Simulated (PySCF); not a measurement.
# SnCl2 (SMILES [Cl][Sn][Cl]): SVWN5/STO-3G

Aim: the vertical singlet–triplet gap of SnCl2 at SVWN5/STO-3G, from 2 runs. Input form: a Python script.

The calculation is run with PySCF 2.14.0.

12 further runs of the same task are left out: 3 that didn't finish, 9 set aside as unsound or not needed.

## (1) The molecule

SnCl2 has 3 atoms, charge 0, and is taken as a singlet. As SMILES, `[Cl][Sn][Cl]`. The coordinates come from a PBE0-D4/def2-TZVP relaxation.

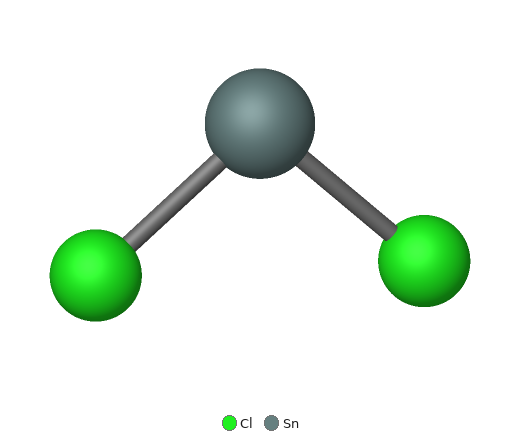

The structure, seen from a chosen angle (chlorine green, tin teal).

## (2) The energy at SVWN5/STO-3G

Input file calc.py:

```python
from pyscf import gto, dft

mol = gto.Mole()
mol.atom = '''
Cl     2.181122     2.306789     1.428633
Sn    -1.505923     0.980579    -0.711671
Cl    -0.695797    -3.410011    -0.741906
'''
mol.spin = 0
mol.max_memory = 1860
mol.verbose = 3
mol.basis = 'sto-3g'
mol.unit = 'bohr'
mol.build()

myscf = dft.RKS(mol, xc='svwn')
myscf.conv_tol = 1e-10
myscf.grids.level = 5
myscf.kernel()
if not myscf.converged:
    myscf = myscf.newton().run(myscf.mo_coeff, myscf.mo_occ)

energy = myscf.e_tot
print('E(%s) = %.9f' % ('SVWN5', energy))
```

On the command line:

```
$ OMP_NUM_THREADS=1 python calc.py
```

The log of the run:

```text
converged SCF energy = -6867.02152616979
E(SVWN5) = -6867.021526170
```

Run time: 1.3 s. Hardware: 1 thread of AMD EPYC 9R45 (Zen 5), shared host; peak memory 0.16 GiB.

## (3) The triplet, same level

Input file run.py:

```python
from pyscf import gto, dft

mol = gto.M(
    atom='Cl 1.154200 1.220700 0.756000; Sn -0.796900 0.518900 -0.376600; Cl -0.368200 -1.804500 -0.392600',
    spin=2,
    basis='sto-3g',
    max_memory=1860,
    verbose=4,
)

ks = dft.UKS(mol, xc='svwn')
ks.conv_tol = 1e-10
ks.grids.level = 5
ks.kernel()
if not ks.converged:
    ks = ks.newton().run(ks.mo_coeff, ks.mo_occ)

e_final = ks.e_tot
print('E(%s) = %.9f' % ('SVWN5', e_final))
```

On the command line:

```
$ OMP_NUM_THREADS=1 python run.py
```

The log of the run:

```text
PySCF version 2.14.0

[INPUT] num. atoms = 3
[INPUT] num. electrons = 84
[INPUT] charge = 0
[INPUT] spin (= nelec alpha-beta = 2S) = 2
[INPUT] symmetry False subgroup None
[INPUT] Mole.unit = angstrom
[INPUT] Symbol           X                Y                Z      unit          X                Y                Z       unit  Magmom
[INPUT]  1 Cl     1.154200000000   1.220700000000   0.756000000000 AA    2.181121892973   2.306788680257   1.428632950171 Bohr   0.0
[INPUT]  2 Sn    -0.796900000000   0.518900000000  -0.376600000000 AA   -1.505922748666   0.980578886037  -0.711670858511 Bohr   0.0
[INPUT]  3 Cl    -0.368200000000  -1.804500000000  -0.392600000000 AA   -0.695797159065  -3.410010791778  -0.741906476504 Bohr   0.0

nuclear repulsion = 423.522351831536
number of shells = 21
number of NR pGTOs = 135
number of NR cGTOs = 45
basis = sto-3g
ecp = {}

[... 36 lines left out ...]
[... the frontier-level lines of each cycle are left out ...]
[... 5 lines left out ...]
[... 5 lines left out ...]
[... 5 lines left out ...]
[... 5 lines left out ...]
[... 5 lines left out ...]
[... 5 lines left out ...]

cycle= 7 E= -6866.93128066049  delta_E= -8.53e-09  |g|= 1.51e-05  |ddm|= 0.000236


cycle= 8 E= -6866.93128066073  delta_E= -2.4e-10  |g|= 7.54e-06  |ddm|= 6.16e-05


cycle= 9 E= -6866.93128066082  delta_E= -9.46e-11  |g|= 4.49e-07  |ddm|= 2.99e-05


Extra cycle  E= -6866.93128066084  delta_E= -1.27e-11  |g|= 8.18e-07  |ddm|= 4.36e-06
converged SCF energy = -6866.93128066084  <S^2> = 2.0015233  2S+1 = 3.0010154
E(SVWN5) = -6866.931280661
```

It took 1.8 s on 1 thread of AMD EPYC 9R45 (Zen 5), shared host; peak memory 0.17 GiB.

## (4) Results

Level: SVWN5/STO-3G.

| quantity | value |
| --- | --- |
| singlet: total energy | -6867.02153 Eh |
| singlet: dipole moment | 2.69 D |
| singlet: HOMO energy | -4.09 eV |
| singlet: LUMO energy | -1.41 eV |
| singlet: HOMO–LUMO gap | 2.67 eV |
| triplet: total energy | -6866.93128 Eh |
| triplet: dipole moment | 3.68 D |
| triplet: HOMO energy (highest over α and β) | -1.56 eV |
| triplet: ⟨S²⟩ | 2.002 |
| vertical energy of the triplet above the singlet | 2.456 eV |

At this shape the triplet lies 2.46 eV (237 kJ/mol) above the singlet. In a minimal basis such a difference can be off by several eV, whatever the method. Relativity is left out (singlet) although the molecule holds a heavy atom. Mulliken charges (triplet) run from -0.28 on Cl1 to +0.57 on Sn2; they depend strongly on the basis. Relativity is left out (triplet) although the molecule holds a heavy atom.
